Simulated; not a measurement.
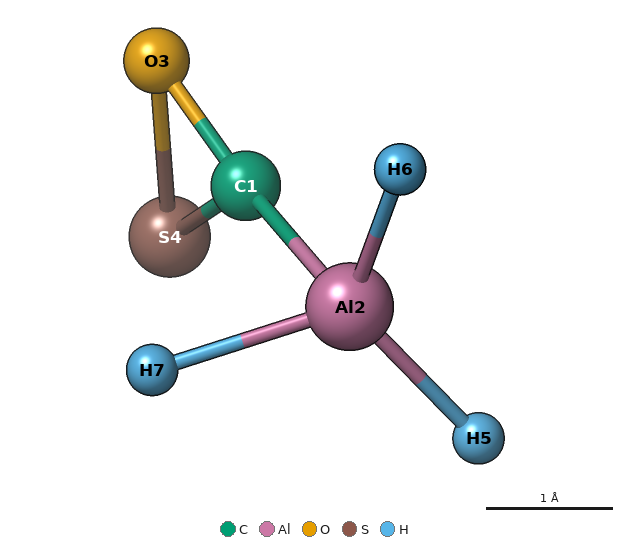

The atoms are numbered. Computed geometry: PBE-D4/def2-SVP optimisation. No frequency run is at hand to confirm it as a minimum.

What are the angles Al2–C1–O3, Al2–C1–S4, O3–C1–S4, C1–Al2–H5, C1–Al2–H6, C1–Al2–H7, H5–Al2–H6, H5–Al2–H7, H6–Al2–H7, C1–O3–S4, C1–S4–O3?

```tsv
angle	degrees
Al2–C1–O3	142.7
Al2–C1–S4	138.6
O3–C1–S4	75.6
C1–Al2–H5	103.7
C1–Al2–H6	109.0
C1–Al2–H7	76.4
H5–Al2–H6	124.4
H5–Al2–H7	114.3
H6–Al2–H7	116.3
C1–O3–S4	64.4
C1–S4–O3	40.0
```

Run time: the calculation behind this (7 atoms in its input) took 31 s of wall time on 2 threads of Arm Neoverse V2. The host was shared, and the program was a development build.
